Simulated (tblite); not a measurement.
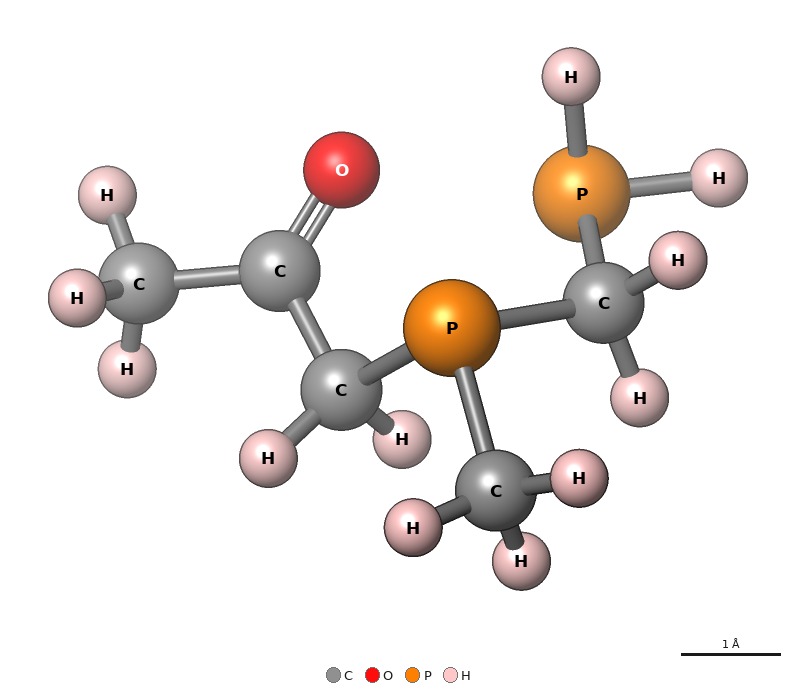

Depth is shown by fading: the farther an atom, the more it takes the colour of the background. The computed structure is the end point of a GFN2-xTB optimisation. A GFN2-xTB frequency run at this geometry shows a minimum. Masses are those of the most abundant isotopes; constants are for the rigid equilibrium geometry.

**What kind of rotor is it, and what are its rotational constants in MHz?**

An asymmetric top (C1): A = 1542, B = 1280, C = 769 MHz. Ray's parameter κ is 0.32, nearer the oblate limit.
